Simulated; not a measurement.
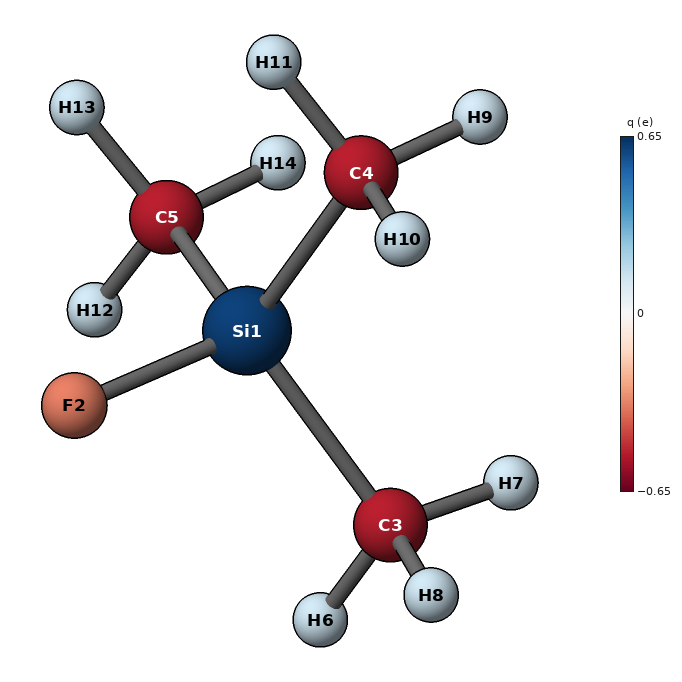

Atoms are coloured by their Mulliken charges. Computed geometry: PBE0-D4/def2-TZVP optimisation. Level of theory: RKS PBE0-D4/def2-TZVP.

**Which atom carries the highest charge (most positive or least negative)?**

Si1 (0.61 e).

**And the lowest?**

C3, C4, C5 (−0.50 e).

List the Mulliken charges.

| atom | value (e) |
| --- | --- |
| Si1 | 0.61 |
| F2 | −0.33 |
| C3 | −0.50 |
| C4 | −0.50 |
| C5 | −0.50 |
| H6 | 0.14 |
| H7 | 0.13 |
| H8 | 0.14 |
| H9 | 0.13 |
| H10 | 0.14 |
| H11 | 0.14 |
| H12 | 0.14 |
| H13 | 0.14 |
| H14 | 0.13 |

Mulliken values depend strongly on the basis set and can even reverse the polarity of a bond.

Timing: the PBE0-D4/def2-TZVP vibrational analysis behind this (14 atoms in its input) needed 26 s of wall time on one NVIDIA H100 GPU, with 11 threads of AMD EPYC 7R13. The host was shared with other jobs. The program was a development build.
